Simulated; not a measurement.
# Single-point calculation, with input and output: NaSnBr3

NaSnBr3 (Pm-3m, 5 atoms in the cell), computed with DFT, r2SCAN, dispersion d3bj, plane waves, PAW, no spin polarisation.

The structure was built on a prototype by a generator; it need not be a known phase. The geometry comes from this level: r2SCAN. It belongs to a series of runs on one base structure; here: hamiltonian.dispersion = d3bj.

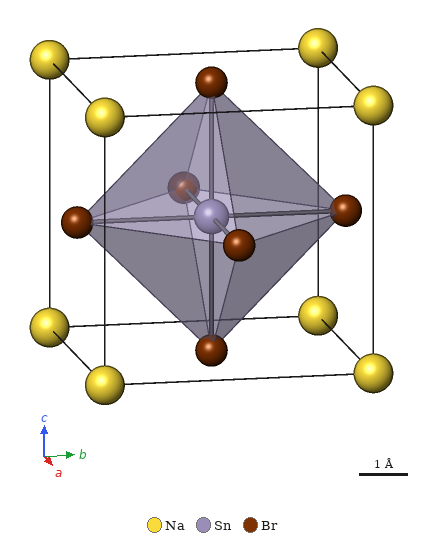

*The input geometry (polyhedral view of the cell of the calculation, seen slightly off an axis; polyhedra are completed across the faces of the cell). An atom can appear more than once, as a periodic image.*

Input:
```yaml
crystal:
  lattice:
    - [5.7981199715, 0.0, 0.0]
    - [0.0, 5.7981199715, 0.0]
    - [0.0, 0.0, 5.7981199715]
  atoms:
    - { symbol: Na, position: [0.0, 0.0, 0.0] }
    - { symbol: Sn, position: [0.5, 0.5, 0.5] }
    - { symbol: Br, position: [0.5, 0.5, 0.0] }
    - { symbol: Br, position: [0.5, 0.0, 0.5] }
    - { symbol: Br, position: [0.0, 0.5, 0.5] }
kpoints:
  mp_grid: { grid: [4, 4, 4] }
hamiltonian:
  xc: r2scan
  dispersion: d3bj
scf:
  occupations: { method: fixed }
  n_extra_bands: 5
output:
  forces: true
  stress: true
  eigenvalues: true
```

Machine: 4 threads of Arm Neoverse V1, 112 GiB of memory available, shared host.

Run as:
```bash
dft run input.yaml --threads 4 --pin off --max-ram 4608MiB --backend cpu --events-out ev --progress --plain --runs-dir out
```

What the program printed:
```
Warning: the engine holds no damping parameters fitted to this dispersion correction and functional, so the run takes those fitted to r2scan beside the three-body term, which d3bj leaves out (hamiltonian.dispersion, under Limitations)
scf.n_extra_bands = 5 over 22 filled bands (N_el = 44.0): the run solves 27 bands
Engine: dft, aarch64-unknown-linux-gnu
Pseudopotentials: kind: paw
Pseudopotential: Na, paw, valence charge 9, recommended cutoff 500 eV (meta_gga), Na.paw
Pseudopotential: Sn, paw, valence charge 14, recommended cutoff 500 eV (meta_gga), Sn.paw
Pseudopotential: Br, paw, valence charge 7, recommended cutoff 500 eV (meta_gga), Br.paw
Functional definition: r2SCAN
  parameter k0 = 0.174
  parameter k1 = 0.065
  parameter a1 = 4.9479
  exchange = r2scan_x(k0 = k0, k1 = k1, a1 = a1)
  correlation = r2scan_c
Crystal: 5 atoms, lattice volume = 194.922 Å³
Basis set: ecut = 500 eV, 4945 PW (Γ), exchange–correlation on 180×180×180 points (64 copies of the dense FFT grid, shifted against one another)
Bands: 27, of which v1, the nominal top of the filled ones, is band 22 counted from 1 (21 counted from 0)
Symmetry: 48 space group operations
Space group: Pm-3m (ITA 221), of the structure as read, at distance tolerance 5.8e-5 Å
k-points: 10 of 64
Non-local potential: Na, projectors of the file, l = 0: 3, l = 1: 2, l = 2: 1
Non-local potential: Sn, projectors of the file, l = 0: 2, l = 1: 2, l = 2: 2, l = 3: 2
Non-local potential: Br, projectors of the file, l = 0: 2, l = 1: 2, l = 2: 2
PAW form: soft (Blöchl's): semilocal exchange-correlation on the pseudo side does not see the compensation charge
PAW frozen core: Na, regenerated for the run's functional (the file was generated under x = pbe(κ = 0.804, μ = 0.2195149727645171), c = pbe(β = 0.06672455060314922))
PAW frozen core: Sn, regenerated for the run's functional (the file was generated under x = pbe(κ = 0.804, μ = 0.2195149727645171), c = pbe(β = 0.06672455060314922))
PAW frozen core: Br, regenerated for the run's functional (the file was generated under x = pbe(κ = 0.804, μ = 0.2195149727645171), c = pbe(β = 0.06672455060314922))
PAW one-centre angular grid: Na, 302 points (default); XC on 339 of its mesh's 2595 points in the sphere
PAW one-centre angular grid: Sn, 590 points (default); XC on 249 of its mesh's 2787 points in the sphere
PAW one-centre angular grid: Br, 302 points (default); XC on 160 Gauss nodes
Initial density: superposition of atomic densities (neutral atoms: chi_scale 0, normalization atom), corrected by the library's trained network
Initial wavefunctions: pseudopotential atomic-orbital guess
Functional: x = r2scan, c = r2scan; τ floored in thin density (d = 2e-4 eV/Å³)
SCF iter   1: F=—  HF=-15911.290470 eV  |F-HF|=—  |Δ(HF+E_count)|=         —  Δρ=4.21e-3  dr2=4.13e-2  dr2_τ=7.46e-3  ethr=1.77e-3  ⟨swp⟩=5.0  Hψ=1071  notcnv=0  defer=23
preconditioner: auto → Resta (q_TF=auto, 2.129 Å⁻¹)  ε∞=3.6  [insulator: Δε(μ)=0.593 eV  Ē_g=7.327 eV  n_scr=26 (ndim 8)  ℏωp=11.9 eV  f_vac=0.219  ε∞_Penn≈3.6]
SCF iter   2: F=—  HF=-15911.302893 eV  |F-HF|=—  |Δ(HF+E_count)|=   1.24e-2  Δρ=1.87e-3  dr2=1.10e-2  dr2_τ=3.71e-4  ethr=9.40e-5  ⟨swp⟩=2.3  Hψ=597  notcnv=0  defer=27
SCF iter   3: F=—  HF=-15911.301355 eV  |F-HF|=—  |Δ(HF+E_count)|=   1.54e-3  Δρ=3.77e-4  dr2=5.33e-4  dr2_τ=9.76e-6  ethr=2.50e-5  ⟨swp⟩=3.0  Hψ=408  notcnv=0  defer=27
SCF iter   4: F=—  HF=-15911.301370 eV  |F-HF|=—  |Δ(HF+E_count)|=   1.50e-5  Δρ=8.41e-5  dr2=3.32e-5  dr2_τ=1.14e-6  ethr=1.21e-6  ⟨swp⟩=2.0  Hψ=383  notcnv=0  defer=27
SCF iter   5: F=—  HF=-15911.301347 eV  |F-HF|=—  |Δ(HF+E_count)|=   2.34e-5  Δρ=2.02e-5  dr2=3.00e-6  dr2_τ=1.19e-7  ethr=7.55e-8  ⟨swp⟩=2.0  Hψ=389  notcnv=0  defer=22
SCF iter   6: F=—  HF=-15911.301347 eV  |F-HF|=—  |Δ(HF+E_count)|=   1.20e-7  Δρ=8.88e-6  dr2=2.54e-7  dr2_τ=1.00e-8  ethr=6.82e-9  ⟨swp⟩=2.1  Hψ=436  notcnv=0  defer=24
SCF iter   7: F=-15911.301347 eV  HF=-15911.301347 eV  |F-HF|=1.32e-8  |Δ(HF+E_count)|=   9.73e-8  Δρ=2.86e-6  dr2=1.72e-8  dr2_τ=9.71e-10  ethr=2.27e-10  ⟨swp⟩=12.4  Hψ=1552  notcnv=0
SCF 1 converged in 7 iterations: F = -15911.301347 eV  dr2 = 1.72e-8
  greatest PAW one-centre occupation: 1.000 electrons in one spin orbital (limit 2), on the Na atom at site 0 (counted from 0), in its partial waves of l = 0
```

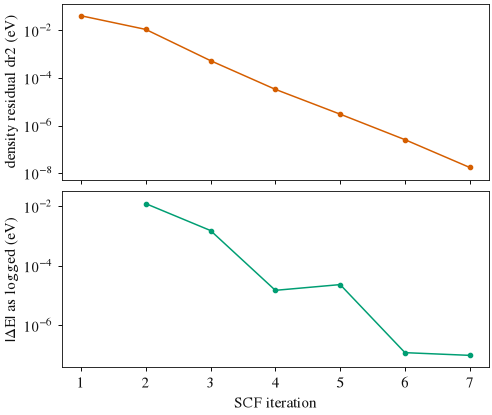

*Convergence of the self-consistent field: density residual dr2 and size of the energy change against the SCF iteration.*

The residual falls at every step.

```
SCF converged after 7 iterations
Free energy (F): -15911.301347 eV
Harris-Foulkes:  -15911.301347 eV  (|F-HF|=1.32e-8)
Internal energy: -15911.301347 eV  (E = F + TS)
E sigma→0 (E₀):  -15911.301347 eV
Fermi energy:    3.492448 eV
--- Per-component energies (eV) ---
  E_band       = -540.416404
  E_kinetic    = 706.165156
  E_local      = -3799.214137  (includes V_loc(G=0)·N_el)
  E_nonlocal   = 291.673029
  E_hartree    = 1587.914069
  E_xc         = -1164.628117
  E_vxc        = -505.052495  (∫ρ·V_xc dr)
  E_paw        = -11232.071470  (= ΣΔE_a)
  E_vpaw       = -439.814508  (= ΣTr[D̂ρ^β])
  E_aug_tail   = 0.000003  (compensation charges beyond the density's cutoff)
  E_vtau       = 30.002839  (kinetic-family band-sum trace: ∫τ·v_τ [+ j·A + Jᵃ·Aᵃ] dr)
  E_ewald      = -2300.921188
  E_disp       = -0.453163  (pairwise vdW)
  E_core_change = 0.234471  (= ΣΔE_core)
  E_smearing   = -0.000000  (= −TS)
  E_closure    = 0.000000  (closes the sum)
  Σ components = -15911.301347   (vs F -15911.301347, Δ=0.00e0)
--- Forces (eV/Å), atoms counted from 1 ---
  atom   1  Na    -0.00000000    -0.00000000    -0.00000000
  atom   2  Sn     0.00000000    -0.00000000     0.00000000
  atom   3  Br    -0.00000000    -0.00000000     0.00000000
  atom   4  Br    -0.00000000    -0.00000000    -0.00000000
  atom   5  Br     0.00000000    -0.00000000     0.00000000
  max |Σ_I F_I| component: 6.05e-30 eV/Å
--- Stress (GPa, compression-positive) ---
       -0.050623       0.000000      -0.000000
        0.000000      -0.050623       0.000000
        0.000000       0.000000      -0.050623
  P = ⅓ Tr σ = -0.0506 GPa (-0.506 kbar)
--- Band table (eV; the first three rows and the last of 10) ---
  k-point 0: bands = ["-53.6077", "-23.9868", "-23.9868", "-23.9868", "-19.6954", "-19.6954", "-19.6634", "-19.6634", "-19.6634", "-13.1205", "-12.5291", "-12.5291", "-2.9599", "-2.3508", "-2.3508", "-2.3508", "0.0026", "0.0026", "0.0026", "0.0429", "0.0429", "0.0429", "4.4173", "8.1991", "8.1991", "8.4927", "8.4927"]
  k-point 1: bands = ["-53.6077", "-23.9869", "-23.9868", "-23.9868", "-19.6954", "-19.6916", "-19.6636", "-19.6636", "-19.6634", "-13.0532", "-12.6127", "-12.5281", "-3.8802", "-2.2822", "-2.2822", "-1.1057", "-0.1118", "-0.1118", "-0.0525", "0.0316", "0.0316", "0.2686", "4.9171", "6.8725", "7.6018", "8.1790", "8.1790"]
  k-point 2: bands = ["-53.6077", "-23.9869", "-23.9868", "-23.9868", "-19.6954", "-19.6877", "-19.6637", "-19.6637", "-19.6634", "-12.9392", "-12.7432", "-12.5270", "-4.2821", "-2.2060", "-2.2060", "-0.7387", "-0.2477", "-0.2477", "-0.1058", "0.0360", "0.0360", "1.2383", "5.0247", "5.8259", "6.5636", "8.1469", "8.1469"]
  k-point 9: bands = ["-53.6077", "-23.9869", "-23.9869", "-23.9869", "-19.6838", "-19.6838", "-19.6640", "-19.6640", "-19.6640", "-12.7368", "-12.7368", "-12.7368", "-5.8727", "-0.9970", "-0.9970", "-0.9970", "-0.3121", "-0.3121", "0.5225", "0.5225", "0.5225", "3.4924", "4.0869", "4.0869", "4.0869", "5.2553", "9.0131"]
```

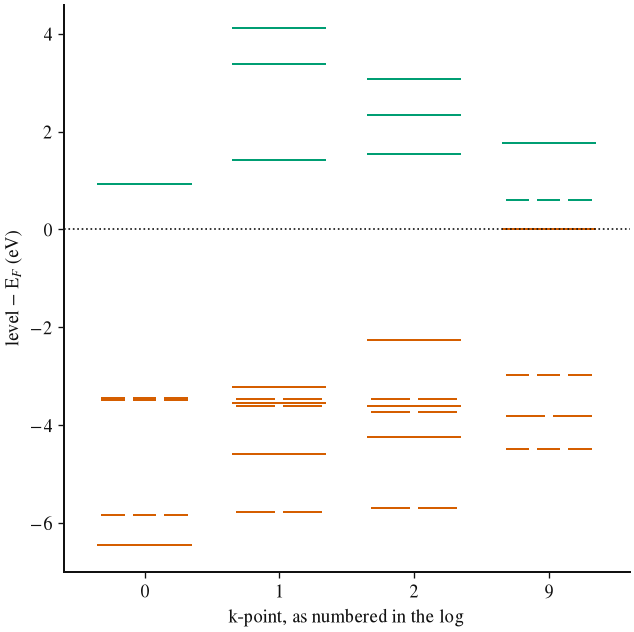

*Kohn–Sham levels near the Fermi level (dotted) at the few k-points that the log prints; levels within 0.02 eV of each other stand side by side.*

Among these points the highest filled and lowest empty levels are 0.59 eV apart, which is the gap on the mesh.

Key numbers:

| quantity | value |
| --- | --- |
| outcome | converged |
| space group (tolerance 0.01 Å) | Pm-3m (221) |
| electrons treated | 44 |
| free energy | −15911.3013 eV |
| Fermi energy | 3.492 eV |
| gap on the k-point mesh | 0.59 eV |
| pressure | −0.05 GPa |
| largest force (length of the vector) | under 0.001 eV/Å |
| wall time | 3.5 s (CPU time 12 s) |
| peak memory | 0.85 GiB |

Remarks:

Settings chosen away from the usual ones: hamiltonian.dispersion = d3bj. Notes on the run: the dispersion correction has no parameters fitted for this combination and takes those fitted for r2SCAN with other terms.
